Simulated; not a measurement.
# CCH3 on Mg(0001), hcp start, 2x2 cell: photoemission fingerprints, part 4 of 5

What would XPS and UPS show for CCH3 on Mg(0001), hcp start, 2x2 cell?

DFT, PBE, plane-wave PAW, default files, scalar-relativistic.

So far, work function, upper face (eV): step 2 (the clean face) 3.76; step 3 (relaxation) 3.84.

### Step 4. Bands by layer (continued)

Regions along c: top from 16.0 to 22.5 Å, middle from 10.5 to 15.5 Å, bottom from 3.5 to 10.0 Å. The top region begins above the slab's first layer, so it holds the added atoms alone, and the space between regions isn't listed.

States with weight above 0.08 nearest the zero at K of the zone, within the window kept, -6.6 to 3.7 eV (levels that the program groups as degenerate share a row):

```csv
E (eV),"weight, total","weight, top","weight, middle","weight, bottom"
-0.48,0.62,0.13,0.36,0.05
-0.45,0.47,0.06,0.29,0.05
-0.40,0.65,0.10,0.46,0.05
-0.17,0.82,0.01,0.29,0.38
-0.15,0.76,0.05,0.28,0.34
-0.06,0.62,0.07,0.31,0.21
0.45,0.90,0.00,0.23,0.67
0.50,0.56,0.02,0.26,0.25
0.60,0.48,0.05,0.33,0.06
0.87,0.21,0.10,0.06,0.03
```

States with weight above 0.08 nearest the zero at Γ of the zone, within the window kept, -6.6 to 3.7 eV (levels that the program groups as degenerate share a row):

```
E (eV)  weight, total  weight, top  weight, middle  weight, bottom
 -4.66           0.81         0.10            0.36            0.27
 -3.59           0.53         0.08            0.23            0.18
 -2.43           0.75         0.10            0.24            0.34
 -0.90           0.82         0.14            0.30            0.35
 -0.21           0.08         0.03            0.03            0.02
  1.16           0.20         0.01            0.08            0.09
  1.34           0.79         0.20            0.23            0.30
  2.76           0.87         0.41            0.11            0.25
  3.05           0.08         0.02            0.01            0.03
  3.46           0.96         0.38            0.10            0.25
```

States with weight above 0.08 nearest the zero at M of the zone, within the window kept, -6.6 to 3.7 eV (levels that the program groups as degenerate share a row):

```csv
E (eV),"weight, total","weight, top","weight, middle","weight, bottom"
-1.39,0.11,0.05,0.02,0.03
-1.39,0.54,0.12,0.12,0.24
-1.09,0.33,0.01,0.10,0.21
-1.00,0.65,0.04,0.33,0.23
-0.67,0.57,0.11,0.23,0.20
-0.21,0.30,0.01,0.15,0.13
0.31,0.33,0.04,0.18,0.08
0.37,0.64,0.04,0.28,0.29
1.03,0.61,0.04,0.34,0.18
1.16,0.27,0.01,0.14,0.10
```

The largest force component on a free atom is 0.026 eV/Å, so the atoms are at rest for these settings too. At the Fermi level the DOS is 8.60 states/eV a cell.

### Step 5. Z+1 stand-in on atom 4

System of this step: Mg16H3CN. The cell holds 21 atoms: 3 H, 1 N, 1 C and 16 Mg. Its edges and angles: a = 6.380 Å, b = 6.380 Å, c = 25.815 Å, α = 90.0°, β = 90.0°, γ = 60.0°. It derives from Mg. Regions: ad, 5 atoms (3 H, 1 N and 1 C); L1, 4 atoms (4 Mg); L2, 4 atoms (4 Mg); L3, 4 atoms (4 Mg); rest, 4 atoms (4 Mg). Vacuum lies along c.

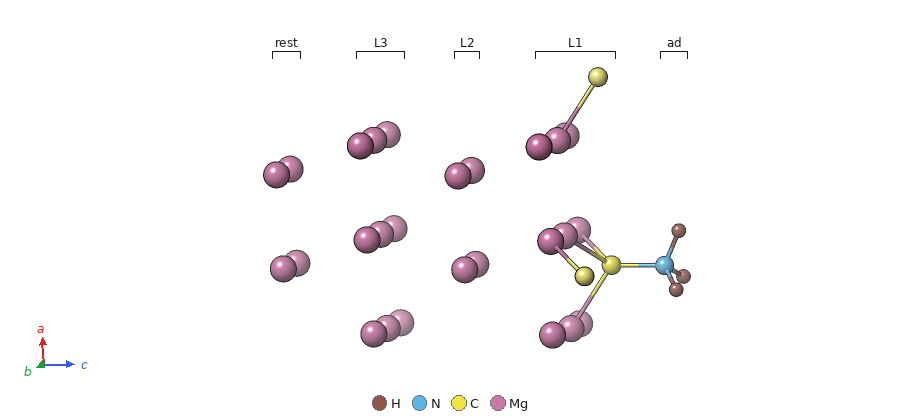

The cell of this step (hydrogen brown, nitrogen blue, carbon yellow, magnesium pink). Some periodic images of atoms are drawn too.

An atom with a screened core hole acts much like the next element, so total energies with that element on different sites give core-level shifts.

Input file input.yaml:

```yaml
crystal:
  lattice:
    - [6.38, 0.0, 0.0]
    - [3.19, 5.5252420761, 0.0]
    - [0.0, 0.0, 25.815]
  atoms:
    - { symbol: H, position: [0.5151859705, 0.2685726407, 0.7159729331] }
    - { symbol: H, position: [0.2162886903, 0.5151795351, 0.7159685169] }
    - { symbol: H, position: [0.2685805992, 0.216278052, 0.7159697942] }
    - { symbol: "N", position: [0.3333547147, 0.3333413033, 0.6993837159] }
    - { symbol: C, position: [0.3333898167, 0.3333343527, 0.6403778622] }
    - { symbol: Mg, position: [-2.85595e-05, 1.11594e-05, 0.5898782182] }
    - { symbol: Mg, position: [0.49825488, 0.0043002132, 0.5953597522] }
    - { symbol: Mg, position: [0.0043021337, 0.4974291427, 0.5953641964] }
    - { symbol: Mg, position: [0.4974254314, 0.4982951651, 0.5953562668] }
    - { symbol: Mg, position: [0.8327496112, 0.334226569, 0.4921873046] }
    - { symbol: Mg, position: [0.3333284825, 0.3333366894, 0.4894569242] }
    - { symbol: Mg, position: [0.8330184873, 0.8327538598, 0.4921879002] }
    - { symbol: Mg, position: [0.3342120751, 0.8330314477, 0.492187024] }
    - { symbol: Mg, position: [0.0, 0.0, 0.391051714] }
    - { symbol: Mg, position: [0.5, 0.0, 0.391051714] }
    - { symbol: Mg, position: [0.0, 0.5, 0.391051714] }
    - { symbol: Mg, position: [0.5, 0.5, 0.391051714] }
    - { symbol: Mg, position: [0.833333333, 0.333333333, 0.290528762] }
    - { symbol: Mg, position: [0.333333333, 0.333333333, 0.290528762] }
    - { symbol: Mg, position: [0.833333333, 0.833333333, 0.290528762] }
    - { symbol: Mg, position: [0.333333333, 0.833333333, 0.290528762] }
kpoints:
  mp_grid: { grid: [6, 6, 1] }
scf:
  occupations: { method: fermi_dirac, width: 0.05 }
  n_extra_bands: 18
hamiltonian:
  xc: pbe
  pseudopotentials: { kind: paw }
output:
  forces: true
  write_potential: true
  volumetric_format: []
efield:
  axis: 3
  dipole_correction: true
```

On the command line:

```
$ dft run input.yaml --threads 8 --pin off --max-ram 20480MiB --backend cpu --events-out ev --progress --plain --runs-dir out
```

Numbers of over 12 decimals in the logs are rounded to 6 here.

The log of the run:

```text
[...]
Crystal: 21 atoms, lattice volume = 910.006 Å³
Basis set: ecut = 420 eV, 17871 PW (Γ), exchange–correlation on 90×90×360 points (8 copies of the dense FFT grid, shifted against one another)
Bands: 104, of which v1, the nominal top of the filled ones, is band 86 counted from 1 (85 counted from 0)
Symmetry: 1 space group operations
[...]
k-points: 20 of 36 (time reversal used)
[...]
SCF iter   1: F=—  HF=-31459.124632 eV  |F-HF|=—  |Δ(HF+E_count)|=         —  Δρ=3.67e-3  dr2=3.10e0  ethr=1.77e-3  p=0.252 e·Å  D=5.01e-2 V/Å  ΔV_dip=-1.29 eV  dr2_dipole=1.28e0  V_vac-E_F(+/−)=2.67/3.96 eV  ⟨swp⟩=12.7  Hψ=10808  notcnv=0  defer=54
[...]
SCF iter   8: F=-31458.989250 eV  HF=-31458.989250 eV  |F-HF|=7.35e-8  |Δ(HF+E_count)|=   2.05e-7  Δρ=1.24e-6  dr2=6.11e-8  ethr=5.81e-11  p=0.347 e·Å  D=6.90e-2 V/Å  ΔV_dip=-1.78 eV  dr2_dipole=3.46e-8  V_vac-E_F(+/−)=1.95/3.73 eV  ⟨swp⟩=25.1  Hψ=15378  notcnv=0
SCF 1 converged in 8 iterations: F = -31458.989250 eV  dr2 = 6.11e-8
[...]
SCF converged after 8 iterations
Free energy (F): -31458.989250 eV
[...]
Internal energy: -31458.923202 eV  (E = F + TS)
E sigma→0 (E₀):  -31458.956226 eV
Entropy (-TS):   -0.066049 eV (-3.145 meV/atom)
Fermi energy:    0.912160 eV
Dipole field:    D = 0.068931 V/Å  (p = 0.346657 e·Å, saw-weighted, corrected)
Work function:   Φ+ = 1.9510 eV   Φ− = 3.7305 eV
[...]
--- Forces (eV/Å), atoms counted from 1 ---
  atom   1  H     -1.70929996     0.62045431    -0.72024878
  atom   2  H      0.31717298    -1.79040669    -0.72006860
  atom   3  H      1.39183551     1.17001717    -0.72029077
  atom   4  N      0.00076021    -0.00007461     1.51924518
  atom   5  C     -0.00151408     0.00012349     0.06667895
  atom   6  Mg     0.00008561    -0.00001947     0.08538443
  atom   7  Mg     0.00374994    -0.06913490     0.10533842
  atom   8  Mg    -0.06118996     0.03118852     0.10543965
  atom   9  Mg     0.05841576     0.03781327     0.10526675
  atom  10  Mg     0.00022736    -0.02164986     0.01955323
  atom  11  Mg     0.00001475    -0.00000038     0.08361471
  atom  12  Mg     0.01864310     0.01102172     0.01954664
  atom  13  Mg    -0.01885859     0.01063144     0.01953746
  atom  14  Mg    -0.00003348     0.00000814     0.12805925
  atom  15  Mg     0.00007593    -0.02197209     0.01586694
  atom  16  Mg    -0.01907396     0.01094422     0.01587149
  atom  17  Mg     0.01899276     0.01105305     0.01585235
  atom  18  Mg     0.00024579     0.00669161    -0.03833886
  atom  19  Mg    -0.00000090     0.00000083    -0.02956553
  atom  20  Mg    -0.00591834    -0.00312349    -0.03833663
  atom  21  Mg     0.00567079    -0.00356582    -0.03833915
  max |Σ_I F_I| component: 6.71e-5 eV/Å
--- Band table (eV; the first three rows and the last of 20) ---
  k-point 0: bands = [... 82 lower, -0.1693, -0.0953, -0.0953, 0.1151, 0.1152, 0.6269, 1.1184, 1.2100, ... 14 higher]
  k-point 1: bands = [... 82 lower, 0.0361, 0.0764, 0.1545, 0.4617, 0.6333, 1.0518, 1.1925, 1.2746, ... 14 higher]
  k-point 2: bands = [... 82 lower, 0.1542, 0.6081, 0.6154, 0.9133, 1.0798, 1.4096, 1.6718, 1.9019, ... 14 higher]
  k-point 19: bands = [... 82 lower, 0.3211, 0.4932, 0.5983, 1.1463, 1.3263, 1.8148, 2.0962, 2.4477, ... 14 higher]
```

Elapsed: 30 s, on 8 threads of Arm Neoverse V2, shared host; peak memory 4.1 GiB; 3.9 min of CPU time.

Numbers from this step:

* free energy: -31458.9893 eV
* energy at zero smearing: -31458.9562 eV
* smearing term TS: 0.06605 eV
* Fermi energy: 0.9122 eV

### Step 6. Z+1 stand-in on atom 5

System of this step: Mg16H3CN. The cell holds 21 atoms: 3 H, 1 C, 1 N and 16 Mg. Its edges and angles: a = 6.380 Å, b = 6.380 Å, c = 25.815 Å, α = 90.0°, β = 90.0°, γ = 60.0°. It derives from Mg. Regions: ad, 5 atoms (3 H, 1 C and 1 N); L1, 4 atoms (4 Mg); L2, 4 atoms (4 Mg); L3, 4 atoms (4 Mg); rest, 4 atoms (4 Mg). Vacuum lies along c.

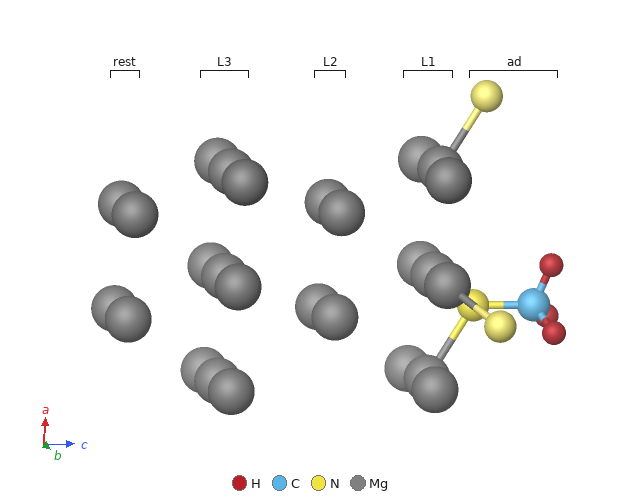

The cell of this step (hydrogen red, carbon blue, nitrogen yellow, magnesium grey). Some periodic images of atoms are drawn too.

The same swap on atom 5.

input.yaml: that of step 5 with these lines changed.

```diff
@@ -9,4 +9,4 @@
     - { symbol: H, position: [0.2685805992, 0.216278052, 0.7159697942] }
-    - { symbol: "N", position: [0.3333547147, 0.3333413033, 0.6993837159] }
-    - { symbol: C, position: [0.3333898167, 0.3333343527, 0.6403778622] }
+    - { symbol: C, position: [0.3333547147, 0.3333413033, 0.6993837159] }
+    - { symbol: "N", position: [0.3333898167, 0.3333343527, 0.6403778622] }
     - { symbol: Mg, position: [-2.85595e-05, 1.11594e-05, 0.5898782182] }
```

The log of the run:

```text
[...]
Crystal: 21 atoms, lattice volume = 910.006 Å³
Basis set: ecut = 420 eV, 17871 PW (Γ), exchange–correlation on 90×90×360 points (8 copies of the dense FFT grid, shifted against one another)
Bands: 104, of which v1, the nominal top of the filled ones, is band 86 counted from 1 (85 counted from 0)
Symmetry: 1 space group operations
[...]
k-point 1: bands = [... 82 lower, -0.5875, -0.5601, -0.4223, -0.1851, 0.0161, 0.4049, 0.5451, 0.6935, ... 14 higher]
  k-point 2: bands = [... 82 lower, -0.4161, -0.1537, 0.0408, 0.2353, 0.4545, 0.7479, 1.3733, 1.4302, ... 14 higher]
  k-point 19: bands = [... 82 lower, -0.5849, -0.1907, -0.1655, 0.6840, 0.7300, 1.1362, 1.6918, 1.9356, ... 14 higher]
[key lines of the parts left out:]
SCF converged after 8 iterations
Free energy (F): -31462.024353 eV
Fermi energy:    0.308946 eV
Dipole field:    D = -0.002059 V/Å  (p = -0.010352 e·Å, saw-weighted, corrected)
Work function:   Φ+ = 3.7940 eV   Φ− = 3.7407 eV
```

The job ended after 30 s (8 threads; peak memory 4.1 GiB).

This step gave:

```yaml
free_energy: -31462.0244 eV
energy_at_zero_smearing: -31461.9894 eV
smearing_term_ts: 0.06995 eV
fermi_energy: 0.3089 eV
```

### Step 7. Z+1 stand-in on atom 6

System of this step: Mg15AlH3C2. The cell holds 21 atoms: 3 H, 2 C, 1 Al and 15 Mg. Its edges and angles: a = 6.380 Å, b = 6.380 Å, c = 25.815 Å, α = 90.0°, β = 90.0°, γ = 60.0°. It derives from Mg. Regions: ad, 5 atoms (3 H and 2 C); L1, 4 atoms (1 Al and 3 Mg); L2, 4 atoms (4 Mg); L3, 4 atoms (4 Mg); rest, 4 atoms (4 Mg). Vacuum lies along c.

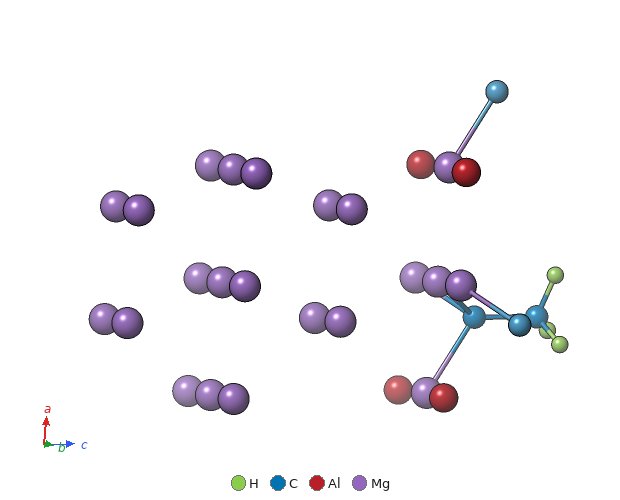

The cell of this step (hydrogen green, carbon blue, aluminium red, magnesium purple). Some periodic images of atoms are drawn too.

The same swap on atom 6.

input.yaml: that of step 6 with these lines changed.

```diff
@@ -10,4 +10,4 @@
     - { symbol: C, position: [0.3333547147, 0.3333413033, 0.6993837159] }
-    - { symbol: "N", position: [0.3333898167, 0.3333343527, 0.6403778622] }
-    - { symbol: Mg, position: [-2.85595e-05, 1.11594e-05, 0.5898782182] }
+    - { symbol: C, position: [0.3333898167, 0.3333343527, 0.6403778622] }
+    - { symbol: Al, position: [-2.85595e-05, 1.11594e-05, 0.5898782182] }
     - { symbol: Mg, position: [0.49825488, 0.0043002132, 0.5953597522] }
```

The log of the run:

```text
[...]
Crystal: 21 atoms, lattice volume = 910.006 Å³
Basis set: ecut = 420 eV, 17871 PW (Γ), exchange–correlation on 90×90×360 points (8 copies of the dense FFT grid, shifted against one another)
Bands: 100, of which v1, the nominal top of the filled ones, is band 82 counted from 1 (81 counted from 0)
Symmetry: 1 space group operations
[...]
k-point 1: bands = [... 78 lower, -0.6727, -0.6687, -0.4757, -0.3301, -0.1379, 0.1031, 0.4754, 0.7094, ... 14 higher]
  k-point 2: bands = [... 78 lower, -0.6293, -0.0799, -0.0096, 0.2308, 0.2957, 0.6708, 1.0696, 1.2665, ... 14 higher]
  k-point 19: bands = [... 78 lower, -0.2509, -0.1262, 0.0462, 0.3567, 0.7432, 0.9565, 1.4492, 1.8197, ... 14 higher]
[key lines of the parts left out:]
SCF converged after 8 iterations
Free energy (F): -29940.152618 eV
Fermi energy:    0.180225 eV
Dipole field:    D = -0.008900 V/Å  (p = -0.044757 e·Å, saw-weighted, corrected)
Work function:   Φ+ = 4.0041 eV   Φ− = 3.7743 eV
```

The job ended after 29 s (8 threads; peak memory 3.9 GiB; 3.8 min of CPU time).

This step gave:

* free energy: -29940.1526 eV
* energy at zero smearing: -29940.1127 eV
* smearing term TS: 0.07974 eV
* Fermi energy: 0.1802 eV

### Step 8. Z+1 stand-in on atom 9

System of this step: Mg15AlH3C2. The cell holds 21 atoms: 3 H, 2 C, 15 Mg and 1 Al. Cell: a = 6.380 Å, b = 6.380 Å, c = 25.815 Å, α = 90.0°, β = 90.0°, γ = 60.0°. It derives from Mg. Regions: ad, 5 atoms (3 H and 2 C); L1, 4 atoms (3 Mg and 1 Al); L2, 4 atoms (4 Mg); L3, 4 atoms (4 Mg); rest, 4 atoms (4 Mg). Vacuum lies along c.

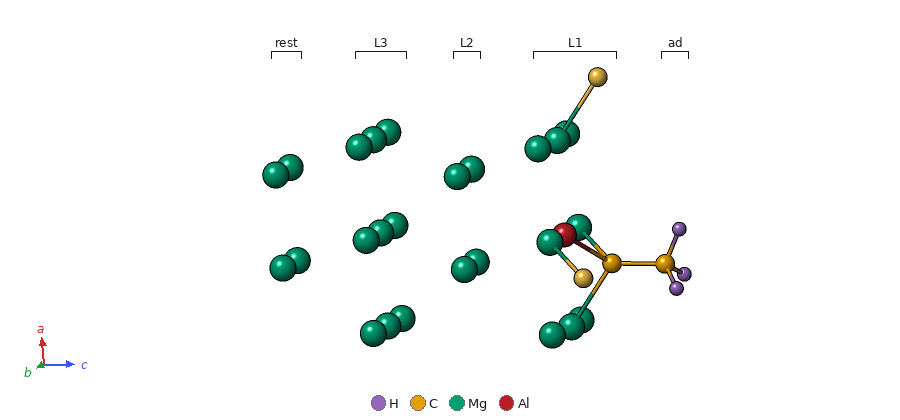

The cell of this step (hydrogen purple, carbon orange, magnesium teal, aluminium red). Some periodic images of atoms are drawn too.

The same swap on atom 9.

input.yaml: that of step 7 with these lines changed.

```diff
@@ -11,6 +11,6 @@
     - { symbol: C, position: [0.3333898167, 0.3333343527, 0.6403778622] }
-    - { symbol: Al, position: [-2.85595e-05, 1.11594e-05, 0.5898782182] }
+    - { symbol: Mg, position: [-2.85595e-05, 1.11594e-05, 0.5898782182] }
     - { symbol: Mg, position: [0.49825488, 0.0043002132, 0.5953597522] }
     - { symbol: Mg, position: [0.0043021337, 0.4974291427, 0.5953641964] }
-    - { symbol: Mg, position: [0.4974254314, 0.4982951651, 0.5953562668] }
+    - { symbol: Al, position: [0.4974254314, 0.4982951651, 0.5953562668] }
     - { symbol: Mg, position: [0.8327496112, 0.334226569, 0.4921873046] }
```

The log of the run:

```text
[...]
Crystal: 21 atoms, lattice volume = 910.006 Å³
Basis set: ecut = 420 eV, 17871 PW (Γ), exchange–correlation on 90×90×360 points (8 copies of the dense FFT grid, shifted against one another)
Bands: 100, of which v1, the nominal top of the filled ones, is band 82 counted from 1 (81 counted from 0)
Symmetry: 1 space group operations
[...]
k-point 1: bands = [... 78 lower, -0.6605, -0.5750, -0.4547, -0.3086, -0.0484, 0.3930, 0.5414, 0.6496, ... 14 higher]
  k-point 2: bands = [... 78 lower, -0.5395, -0.1287, 0.0729, 0.2864, 0.3602, 0.7781, 1.1920, 1.2714, ... 14 higher]
  k-point 19: bands = [... 78 lower, -0.4232, -0.2346, 0.0615, 0.6453, 0.6750, 1.0293, 1.4744, 1.8534, ... 14 higher]
[key lines of the parts left out:]
SCF converged after 8 iterations
Free energy (F): -29940.523740 eV
Fermi energy:    0.265605 eV
Dipole field:    D = -0.003361 V/Å  (p = -0.016902 e·Å, saw-weighted, corrected)
Work function:   Φ+ = 3.8462 eV   Φ− = 3.7593 eV
```

It took 29 s on 8 threads; peak memory 3.9 GiB; 3.8 min of CPU time.

Numbers from this step:

```
free energy             : -29940.5237 eV
energy at zero smearing : -29940.4858 eV
smearing term TS        : 0.07595 eV
Fermi energy            : 0.2656 eV
```

[end of part 4 of 5]

[Logs are printed without paths, hosts, clocks, repeated set-up lines and the standing remarks that a program may print on its own settings, such as how far it seeks lower states.]

[Hosts, paths, dates, database ids (printed as entryN), source tags and the programs' standing remarks are cut or masked in the printed files.]

[Maps of the electrostatic potential energy from the program leave out the sawtooth potential of an applied field or a dipole correction, so their vacuum need not be flat; work functions include it.]
